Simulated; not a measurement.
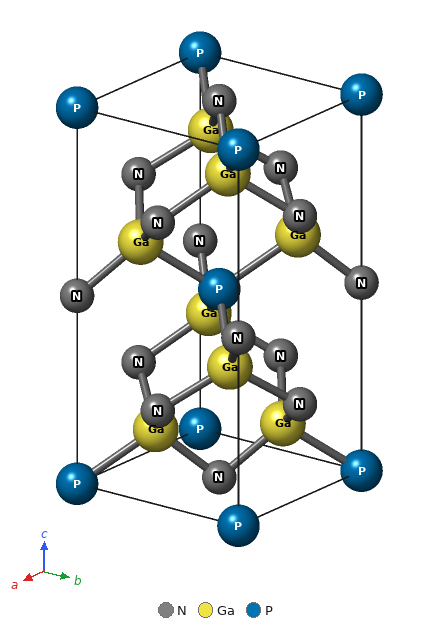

Ball-and-stick model, viewed from a general direction. The edges of the conventional unit cell are marked.

Ga4PN3, space group I-42m (No. 121), a = 4.76 Å, b = 4.76 Å, c = 9.38 Å, α = 90.00°, β = 90.00°, γ = 90.00°.

The calculation used difference of finished runs, DFT, PBE with spin-orbit coupling, plane waves, PAW, with plane-wave cutoff 420 eV.

### Is the electronic structure metallic or gapped?

A semiconductor at this level, with a gap of 0.75 eV.

Its origin is a structure type filled with these elements by a generator (whether the compound takes this form wasn't checked). Earlier steps of the study may have refined or changed the cell and positions. The program was used for an electronic-structure calculation on it.
